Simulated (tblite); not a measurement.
## Run report: C5H10O3S, geometry relaxation

System: C5H10O3S.
Method: GFN2-xTB geometry optimisation, gas phase (tblite 0.8.0).

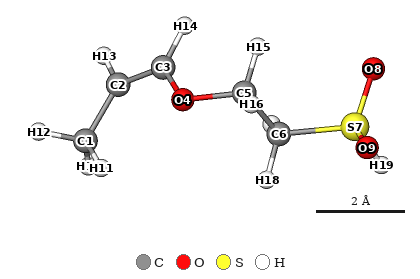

The structure as given in the input (ball-and-stick view, seen at a tilt; atoms are numbered from 1 in the order of the input). Bond lengths as drawn: C–C 1.36 to 1.52 Å, C–H 1.08 to 1.11 Å, C–O 1.35 to 1.43 Å, C–S 1.77 Å, H–S 1.34 Å and O–S 1.45 to 1.46 Å.

### Input file
```
{"job": {"xc": "GFN2-xTB", "basis": "xTB", "kind": "relax"}, "charge": 0, "multiplicity": 1}
C     -3.155200     0.362200     0.123800
C     -2.107600     1.418000     0.034300
C     -0.847400     1.287900     0.517100
O     -0.411600     0.176700     1.145300
C      0.984200    -0.087500     0.962600
C      1.187500    -0.844700    -0.342800
S      2.908000    -1.191600    -0.590400
O      3.605000     0.061800    -0.816200
O      3.345600    -2.124500     0.440300
H     -3.507800     0.102700    -0.877800
H     -2.821300    -0.552500     0.611800
H     -4.024900     0.744300     0.688900
H     -2.393000     2.349600    -0.422500
H     -0.132500     2.097000     0.442100
H      1.571200     0.847900     1.000600
H      1.312500    -0.698700     1.813200
H      0.846700    -0.264800    -1.200100
H      0.648800    -1.799800    -0.329600
H      2.982000    -1.874600    -1.746400
```

The first line tells a small driver script what to run in tblite; the rest is the geometry in Å.

Launch command:
```bash
OMP_NUM_THREADS=1 python <driver script> task.json out
```

### Output
```
step      E/eV     max force
  0    -848.14314    2.162
  1    -848.22908    1.877
  2    -848.26577    0.430
  3    -848.27750    0.309
  4    -848.29286    0.344
  5    -848.30056    0.222
  6    -848.30306    0.148
  7    -848.30475    0.130
  8    -848.30595    0.154
  9    -848.30709    0.116
 10    -848.30811    0.075
 11    -848.30866    0.063
 12    -848.30917    0.071
 13    -848.30978    0.067
 14    -848.31049    0.083
 15    -848.31121    0.072
 16    -848.31195    0.065
 17    -848.31276    0.064
 18    -848.31360    0.061
 19    -848.31435    0.065
 20    -848.31502    0.080
 21    -848.31572    0.090
 22    -848.31658    0.087
 23    -848.31752    0.064
 24    -848.31830    0.056
 25    -848.31880    0.054
 26    -848.31915    0.044
 27    -848.31943    0.038
 28    -848.31943    0.038
 29    -848.31955    0.033
 30    -848.31972    0.026
 31    -848.31978    0.029
 32    -848.31994    0.036
 33    -848.32009    0.032
 34    -848.32019    0.025
 35    -848.32030    0.026
 36    -848.32044    0.037
 37    -848.32060    0.049
 38    -848.32076    0.043
 39    -848.32092    0.029
 40    -848.32108    0.036
 41    -848.32126    0.042
 42    -848.32144    0.032
 43    -848.32160    0.033
 44    -848.32177    0.038
 45    -848.32199    0.050
 46    -848.32228    0.050
 47    -848.32260    0.037
 48    -848.32292    0.044
 49    -848.32329    0.054
 50    -848.32380    0.063
 51    -848.32447    0.069
 52    -848.32519    0.065
 53    -848.32588    0.061
 54    -848.32655    0.072
 55    -848.32716    0.073
 56    -848.32777    0.052
 57    -848.32830    0.044
 58    -848.32862    0.028
 59    -848.32882    0.034
 60    -848.32903    0.035
 61    -848.32933    0.036
 62    -848.32968    0.058
 63    -848.33005    0.047
 64    -848.33047    0.052
 65    -848.33105    0.052
 66    -848.33147    0.047
 67    -848.33196    0.048
 68    -848.33230    0.054
 69    -848.33264    0.049
 70    -848.33297    0.036
 71    -848.33324    0.032
 72    -848.33340    0.024
 73    -848.33351    0.022
 74    -848.33362    0.027
 75    -848.33374    0.023
 76    -848.33383    0.023
 77    -848.33390    0.021
 78    -848.33398    0.021
 79    -848.33408    0.029
 80    -848.33420    0.027
 81    -848.33430    0.023
 82    -848.33439    0.026
 83    -848.33449    0.028
 84    -848.33464    0.030
 85    -848.33482    0.031
 86    -848.33501    0.026
 87    -848.33517    0.025
 88    -848.33532    0.023
 89    -848.33547    0.026
 90    -848.33559    0.020
 91    -848.33567    0.018
 92    -848.33571    0.015
 93    -848.33575    0.014
 94    -848.33580    0.019
 95    -848.33586    0.018
 96    -848.33591    0.016
 97    -848.33595    0.014
 98    -848.33599    0.016
 99    -848.33602    0.014
100    -848.33604    0.010
101    -848.33605    0.011
102    -848.33606    0.012
103    -848.33608    0.010
104    -848.33610    0.010
105    -848.33611    0.010
106    -848.33613    0.011
107    -848.33616    0.011
108    -848.33618    0.012
109    -848.33621    0.012
110    -848.33624    0.014
111    -848.33628    0.014
112    -848.33631    0.009
113    -848.33632    0.009
114    -848.33633    0.008
115    -848.33634    0.007
116    -848.33634    0.005
117    -848.33635    0.005
118    -848.33635    0.005
119    -848.33635    0.004
```

### Trajectory as extended XYZ (Å, eV, eV/Å), 12 frames, from step=0 to step=119
```
19
Properties=species:S:1:pos:R:3:forces:R:3 step=0 energy=-848.14314
C    -3.1552    0.3622    0.1238   -0.5670   0.0000   0.0890
C    -2.1076    1.4180    0.0343    1.5480  -0.3580   0.7170
C    -0.8474    1.2879    0.5171   -1.8580   0.6290  -0.9080
O    -0.4116    0.1767    1.1453    1.0110  -0.5420   0.3040
C     0.9842   -0.0875    0.9626   -0.4720   0.0470   0.4020
C     1.1875   -0.8447   -0.3428   -0.7260  -0.1570  -0.2740
S     2.9080   -1.1916   -0.5904    1.1860   0.4600   1.6960
O     3.6050    0.0618   -0.8162   -0.3330  -1.0600   0.3220
O     3.3456   -2.1245    0.4403   -0.1710   1.0630  -0.9650
H    -3.5078    0.1027   -0.8778   -0.0170   0.0520   0.0550
H    -2.8213   -0.5525    0.6118    0.2130   0.2210  -0.0150
H    -4.0249    0.7443    0.6889    0.3310  -0.1310  -0.2420
H    -2.3930    2.3496   -0.4225    0.0140   0.0600   0.0280
H    -0.1325    2.0970    0.4421    0.0500   0.1020  -0.0920
H     1.5712    0.8479    1.0006   -0.1630  -0.1950  -0.2780
H     1.3125   -0.6987    1.8132   -0.1510  -0.0630  -0.1630
H     0.8467   -0.2648   -1.2001    0.0210   0.1150   0.0650
H     0.6488   -1.7998   -0.3296    0.1480   0.2130   0.1210
H     2.9820   -1.8746   -1.7464   -0.0630  -0.4550  -0.8640
19
Properties=species:S:1:pos:R:3:forces:R:3 step=10 energy=-848.30811
C    -3.1624    0.3620    0.1259    0.0110   0.0120   0.0020
C    -2.1011    1.4084    0.0480    0.0010   0.0110   0.0390
C    -0.8656    1.2914    0.5135   -0.0110   0.0250  -0.0450
O    -0.3964    0.1875    1.1812   -0.0020   0.0310  -0.0390
C     0.9616   -0.0985    0.9634   -0.0010  -0.0100   0.0000
C     1.1651   -0.8487   -0.3513   -0.0680   0.0210   0.0240
S     2.9241   -1.1802   -0.5606   -0.0260   0.0230   0.0410
O     3.6329    0.0432   -0.7782   -0.0210  -0.0080   0.0190
O     3.3812   -2.0845    0.4478   -0.0020   0.0210   0.0020
H    -3.5099    0.1092   -0.8764    0.0090  -0.0110   0.0180
H    -2.7846   -0.5317    0.6144    0.0050   0.0260  -0.0050
H    -4.0189    0.7400    0.6834    0.0160  -0.0300   0.0170
H    -2.3820    2.3465   -0.4085    0.0090  -0.0210   0.0010
H    -0.1476    2.1004    0.4086    0.0150  -0.0140  -0.0100
H     1.5610    0.8232    0.9486    0.0090  -0.0380   0.0050
H     1.2882   -0.7263    1.7961    0.0050  -0.0090  -0.0010
H     0.8393   -0.2466   -1.1962    0.0150  -0.0110  -0.0220
H     0.6437   -1.8017   -0.3294    0.0230  -0.0190  -0.0430
H     2.9614   -1.8844   -1.7758    0.0120   0.0020  -0.0020
19
Properties=species:S:1:pos:R:3:forces:R:3 step=21 energy=-848.31572
C    -3.1455    0.3655    0.1479    0.0000  -0.0020  -0.0100
C    -2.1011    1.4272    0.0502   -0.0080   0.0070   0.0200
C    -0.8572    1.3086    0.4912    0.0240  -0.0110  -0.0260
O    -0.3999    0.2057    1.1684   -0.0550  -0.0350  -0.0060
C     0.9464   -0.1204    0.9489   -0.0380   0.0230   0.0300
C     1.1475   -0.8616   -0.3692   -0.0050   0.0010  -0.0050
S     2.9119   -1.1652   -0.5393   -0.0130  -0.0050  -0.0260
O     3.5995    0.0731   -0.7395    0.0100  -0.0310  -0.0060
O     3.3627   -2.0595    0.4805    0.0060   0.0120  -0.0260
H    -3.4962    0.1079   -0.8511   -0.0200  -0.0290  -0.0130
H    -2.7412   -0.5204    0.6279    0.0110   0.0050   0.0050
H    -4.0072    0.7135    0.7159    0.0360   0.0340   0.0230
H    -2.3926    2.3571   -0.4150    0.0050  -0.0130   0.0030
H    -0.1260    2.1013    0.3630    0.0040   0.0190  -0.0010
H     1.5746    0.7807    0.9425    0.0260   0.0200  -0.0090
H     1.2527   -0.7576    1.7822   -0.0020  -0.0370  -0.0200
H     0.8401   -0.2525   -1.2156   -0.0200   0.0010  -0.0080
H     0.6438   -1.8236   -0.3768   -0.0300   0.0080   0.0210
H     2.9779   -1.8707   -1.7577    0.0650   0.0330   0.0530
19
Properties=species:S:1:pos:R:3:forces:R:3 step=32 energy=-848.31994
C    -3.1340    0.3678    0.1599   -0.0100  -0.0060  -0.0010
C    -2.0982    1.4350    0.0414   -0.0200   0.0070  -0.0010
C    -0.8520    1.3143    0.4731    0.0330  -0.0150   0.0040
O    -0.4086    0.2067    1.1520   -0.0130  -0.0220   0.0100
C     0.9342   -0.1330    0.9396   -0.0010  -0.0010  -0.0010
C     1.1362   -0.8673   -0.3837    0.0080   0.0020   0.0010
S     2.9076   -1.1560   -0.5312   -0.0180  -0.0120  -0.0100
O     3.5844    0.0897   -0.7187    0.0130   0.0120   0.0020
O     3.3499   -2.0438    0.4977    0.0020   0.0010   0.0000
H    -3.5020    0.0977   -0.8295   -0.0250  -0.0030  -0.0130
H    -2.7137   -0.5111    0.6386    0.0060  -0.0050   0.0110
H    -3.9830    0.7166    0.7448   -0.0030   0.0210   0.0160
H    -2.3983    2.3623   -0.4215    0.0070   0.0010  -0.0170
H    -0.1149    2.1009    0.3428    0.0020   0.0090  -0.0010
H     1.5763    0.7589    0.9459    0.0050   0.0040  -0.0040
H     1.2269   -0.7871    1.7650   -0.0040  -0.0020  -0.0060
H     0.8276   -0.2558   -1.2282    0.0020  -0.0010   0.0010
H     0.6286   -1.8274   -0.3900    0.0080   0.0000  -0.0060
H     3.0230   -1.8591   -1.7438    0.0090   0.0100   0.0150
19
Properties=species:S:1:pos:R:3:forces:R:3 step=43 energy=-848.32160
C    -3.1469    0.3762    0.1675   -0.0050  -0.0030  -0.0030
C    -2.0959    1.4253    0.0260   -0.0080   0.0110   0.0280
C    -0.8539    1.2992    0.4691    0.0070   0.0070  -0.0190
O    -0.4136    0.1913    1.1501    0.0070   0.0130  -0.0170
C     0.9317   -0.1403    0.9367    0.0020  -0.0020   0.0050
C     1.1434   -0.8660   -0.3902   -0.0160   0.0060   0.0150
S     2.9160   -1.1485   -0.5281   -0.0110   0.0010   0.0050
O     3.5933    0.0983   -0.7083    0.0040  -0.0080   0.0130
O     3.3494   -2.0398    0.5019    0.0160   0.0150   0.0000
H    -3.5437    0.1052   -0.8102   -0.0120   0.0010  -0.0140
H    -2.7296   -0.5050    0.6451   -0.0130  -0.0070   0.0060
H    -3.9751    0.7473    0.7696    0.0020  -0.0010   0.0100
H    -2.3822    2.3503   -0.4506   -0.0030  -0.0020   0.0050
H    -0.1165    2.0865    0.3435    0.0180  -0.0130  -0.0250
H     1.5687    0.7558    0.9461   -0.0030  -0.0070   0.0150
H     1.2262   -0.7965    1.7593    0.0070  -0.0060   0.0000
H     0.8331   -0.2507   -1.2315    0.0060  -0.0140  -0.0010
H     0.6442   -1.8305   -0.4022   -0.0060   0.0060  -0.0160
H     3.0418   -1.8490   -1.7395    0.0070   0.0040  -0.0060
19
Properties=species:S:1:pos:R:3:forces:R:3 step=54 energy=-848.32655
C    -3.1995    0.4133    0.2138   -0.0060  -0.0050  -0.0040
C    -2.0999    1.4008    0.0017   -0.0190   0.0030   0.0240
C    -0.8488    1.2467    0.4110   -0.0610   0.0070  -0.0380
O    -0.4215    0.1540    1.1229   -0.0130   0.0140  -0.0270
C     0.9273   -0.1736    0.9313   -0.0160   0.0030   0.0250
C     1.1706   -0.8674   -0.4062   -0.0010   0.0010   0.0030
S     2.9509   -1.1200   -0.5033   -0.0110   0.0070  -0.0180
O     3.6080    0.1420   -0.6531   -0.0080  -0.0300   0.0430
O     3.3791   -2.0204    0.5209    0.0050   0.0360   0.0070
H    -3.6769    0.1746   -0.7367    0.0100  -0.0020   0.0070
H    -2.8156   -0.4982    0.6632    0.0190   0.0360   0.0050
H    -3.9636    0.8340    0.8676    0.0250  -0.0100   0.0030
H    -2.3643    2.3157   -0.5064    0.0150   0.0090   0.0070
H    -0.0873    1.9981    0.2214   -0.0190  -0.0090  -0.0040
H     1.5608    0.7238    0.9813    0.0150  -0.0160  -0.0180
H     1.2051   -0.8475    1.7445    0.0000  -0.0240   0.0140
H     0.8767   -0.2397   -1.2440    0.0140   0.0280   0.0110
H     0.6718   -1.8308   -0.4563    0.0370  -0.0180   0.0170
H     3.1172   -1.7960   -1.7193    0.0150  -0.0320  -0.0550
19
Properties=species:S:1:pos:R:3:forces:R:3 step=64 energy=-848.33047
C    -3.2420    0.4538    0.2584   -0.0080  -0.0100   0.0200
C    -2.1171    1.3944   -0.0194   -0.0110  -0.0280  -0.0260
C    -0.8576    1.2013    0.3448   -0.0110   0.0240  -0.0100
O    -0.4392    0.1168    1.0750   -0.0290   0.0120  -0.0190
C     0.9157   -0.2098    0.9245   -0.0220   0.0070   0.0210
C     1.2032   -0.8746   -0.4181   -0.0150   0.0070  -0.0100
S     2.9868   -1.0974   -0.4854    0.0000   0.0050   0.0000
O     3.6227    0.1790   -0.5971    0.0220  -0.0130   0.0160
O     3.4035   -2.0032    0.5384    0.0310   0.0070  -0.0080
H    -3.7854    0.2323   -0.6601    0.0150   0.0070   0.0170
H    -2.8675   -0.4697    0.6890    0.0350  -0.0070   0.0000
H    -3.9450    0.9006    0.9606   -0.0090   0.0210  -0.0060
H    -2.3607    2.3013   -0.5526    0.0060  -0.0040   0.0280
H    -0.0827    1.9218    0.1029    0.0210   0.0060   0.0100
H     1.5522    0.6821    1.0122   -0.0050   0.0160  -0.0160
H     1.1646   -0.8971    1.7354   -0.0170  -0.0320   0.0170
H     0.9185   -0.2238   -1.2403   -0.0050  -0.0100  -0.0510
H     0.7256   -1.8458   -0.5024    0.0010  -0.0090   0.0040
H     3.1946   -1.7526   -1.7114    0.0010   0.0010   0.0110
19
Properties=species:S:1:pos:R:3:forces:R:3 step=75 energy=-848.33374
C    -3.2581    0.4807    0.2971   -0.0100   0.0030   0.0050
C    -2.1327    1.4027   -0.0368   -0.0210  -0.0080  -0.0030
C    -0.8673    1.1872    0.2916    0.0050  -0.0070  -0.0050
O    -0.4675    0.0931    1.0173   -0.0080  -0.0130   0.0040
C     0.8901   -0.2363    0.9104   -0.0010  -0.0020  -0.0050
C     1.2279   -0.8853   -0.4296   -0.0040  -0.0040  -0.0040
S     3.0180   -1.0808   -0.4673    0.0080  -0.0040   0.0120
O     3.6457    0.2015   -0.5504   -0.0130   0.0190  -0.0020
O     3.4359   -1.9959    0.5475   -0.0050  -0.0150   0.0130
H    -3.8427    0.2563   -0.5946    0.0110   0.0060   0.0100
H    -2.8732   -0.4425    0.7201    0.0050   0.0050   0.0020
H    -3.9248    0.9456    1.0231    0.0010   0.0020  -0.0080
H    -2.3804    2.3099   -0.5657    0.0040   0.0030   0.0030
H    -0.0775    1.8819    0.0259    0.0020   0.0180   0.0050
H     1.5249    0.6528    1.0334    0.0050  -0.0010  -0.0050
H     1.0994   -0.9379    1.7215    0.0180   0.0040  -0.0060
H     0.9501   -0.2398   -1.2593    0.0040  -0.0030  -0.0130
H     0.7748   -1.8666   -0.5312   -0.0040  -0.0090  -0.0020
H     3.2475   -1.7175   -1.6986    0.0040   0.0060   0.0000
19
Properties=species:S:1:pos:R:3:forces:R:3 step=86 energy=-848.33501
C    -3.2715    0.5014    0.3226   -0.0040  -0.0090   0.0050
C    -2.1414    1.4062   -0.0388   -0.0170   0.0060  -0.0060
C    -0.8731    1.1735    0.2657    0.0040  -0.0080   0.0020
O    -0.4763    0.0709    0.9809   -0.0210  -0.0050   0.0140
C     0.8828   -0.2550    0.8873   -0.0170   0.0080  -0.0080
C     1.2398   -0.9047   -0.4480   -0.0090   0.0110   0.0090
S     3.0320   -1.0716   -0.4480   -0.0020  -0.0070   0.0160
O     3.6311    0.2259   -0.5009    0.0110   0.0040  -0.0140
O     3.4464   -1.9899    0.5652   -0.0020  -0.0150   0.0100
H    -3.8746    0.2732   -0.5553    0.0110  -0.0020  -0.0080
H    -2.8852   -0.4193    0.7485   -0.0170  -0.0150   0.0090
H    -3.9212    0.9814    1.0538    0.0030   0.0030   0.0040
H    -2.3879    2.3140   -0.5668    0.0110   0.0180   0.0050
H    -0.0812    1.8620   -0.0094    0.0140  -0.0020  -0.0030
H     1.5121    0.6370    1.0177    0.0130  -0.0100  -0.0160
H     1.0888   -0.9559    1.7006    0.0010   0.0150  -0.0180
H     0.9768   -0.2622   -1.2851   -0.0170  -0.0060   0.0070
H     0.7931   -1.8889   -0.5548    0.0170   0.0070   0.0000
H     3.2996   -1.6889   -1.6808    0.0220   0.0060  -0.0100
19
Properties=species:S:1:pos:R:3:forces:R:3 step=97 energy=-848.33595
C    -3.2798    0.5121    0.3369    0.0030   0.0000  -0.0010
C    -2.1473    1.4110   -0.0331    0.0110   0.0020   0.0030
C    -0.8771    1.1667    0.2551   -0.0080   0.0070   0.0050
O    -0.4813    0.0589    0.9624   -0.0060  -0.0020  -0.0120
C     0.8781   -0.2630    0.8684   -0.0040   0.0080   0.0050
C     1.2440   -0.9169   -0.4622    0.0080   0.0020   0.0060
S     3.0388   -1.0670   -0.4367    0.0100   0.0030  -0.0040
O     3.6281    0.2358   -0.4712    0.0010   0.0010   0.0050
O     3.4411   -1.9890    0.5782    0.0020  -0.0010   0.0010
H    -3.8815    0.2777   -0.5403   -0.0050   0.0040  -0.0040
H    -2.8994   -0.4074    0.7707    0.0010  -0.0020   0.0040
H    -3.9269    1.0013    1.0641   -0.0100   0.0030  -0.0030
H    -2.3905    2.3249   -0.5527   -0.0030  -0.0020   0.0030
H    -0.0818    1.8500   -0.0254   -0.0080  -0.0100   0.0000
H     1.5054    0.6312    0.9919    0.0080   0.0010   0.0020
H     1.0875   -0.9577    1.6854    0.0070  -0.0010  -0.0060
H     0.9774   -0.2816   -1.3036   -0.0030  -0.0100   0.0030
H     0.8119   -1.9077   -0.5652    0.0010   0.0060  -0.0030
H     3.3432   -1.6700   -1.6684   -0.0060  -0.0080  -0.0040
19
Properties=species:S:1:pos:R:3:forces:R:3 step=108 energy=-848.33618
C    -3.2857    0.5163    0.3395   -0.0030  -0.0030   0.0000
C    -2.1505    1.4129   -0.0279   -0.0010  -0.0050  -0.0010
C    -0.8800    1.1636    0.2542   -0.0070   0.0060   0.0020
O    -0.4824    0.0522    0.9547    0.0020   0.0050   0.0010
C     0.8790   -0.2626    0.8643    0.0010  -0.0040   0.0020
C     1.2491   -0.9181   -0.4641    0.0100  -0.0060   0.0010
S     3.0442   -1.0668   -0.4354    0.0060   0.0010  -0.0060
O     3.6343    0.2358   -0.4660   -0.0020  -0.0030  -0.0040
O     3.4450   -1.9906    0.5787   -0.0040   0.0010  -0.0010
H    -3.8828    0.2800   -0.5405   -0.0010   0.0020  -0.0010
H    -2.9083   -0.4025    0.7777    0.0000  -0.0030   0.0050
H    -3.9376    1.0077    1.0611    0.0000   0.0040  -0.0040
H    -2.3934    2.3285   -0.5446    0.0050   0.0030   0.0040
H    -0.0845    1.8455   -0.0275   -0.0030   0.0010  -0.0020
H     1.5039    0.6334    0.9885   -0.0080   0.0010  -0.0020
H     1.0918   -0.9567    1.6808   -0.0020   0.0000   0.0080
H     0.9786   -0.2882   -1.3083    0.0100  -0.0030   0.0040
H     0.8215   -1.9110   -0.5635   -0.0050   0.0010  -0.0040
H     3.3480   -1.6700   -1.6674    0.0020   0.0030  -0.0020
19
Properties=species:S:1:pos:R:3:forces:R:3 step=119 energy=-848.33635
C    -3.2936    0.5212    0.3435   -0.0010  -0.0010   0.0000
C    -2.1553    1.4139   -0.0232   -0.0020   0.0000  -0.0020
C    -0.8843    1.1597    0.2520    0.0020   0.0000  -0.0020
O    -0.4846    0.0443    0.9448    0.0000   0.0010   0.0000
C     0.8787   -0.2647    0.8598    0.0000   0.0000   0.0000
C     1.2569   -0.9226   -0.4655    0.0000   0.0000   0.0010
S     3.0522   -1.0682   -0.4340   -0.0010   0.0000   0.0000
O     3.6395    0.2357   -0.4629    0.0000   0.0020   0.0000
O     3.4540   -1.9925    0.5790   -0.0010   0.0000  -0.0010
H    -3.8866    0.2818   -0.5385   -0.0010  -0.0020   0.0000
H    -2.9209   -0.3962    0.7887    0.0000   0.0010   0.0020
H    -3.9482    1.0192    1.0580   -0.0020   0.0000   0.0000
H    -2.3957    2.3334   -0.5340    0.0000   0.0010   0.0000
H    -0.0897    1.8418   -0.0314    0.0030   0.0010   0.0020
H     1.4979    0.6351    0.9831   -0.0010   0.0000  -0.0010
H     1.0914   -0.9544    1.6804    0.0000  -0.0020  -0.0020
H     0.9907   -0.2943   -1.3121    0.0010   0.0000   0.0030
H     0.8300   -1.9158   -0.5662    0.0000   0.0020   0.0000
H     3.3577   -1.6680   -1.6672    0.0010  -0.0020   0.0000
```

### Summary

- outcome: converged
- total energy: −848.3364 eV
- hardware: 1 CPU thread, shared host
- wall time: 0.85 s
- peak memory: 0.25 GiB

Hardware used: one thread of Arm Neoverse V1. The machine was shared with other jobs.
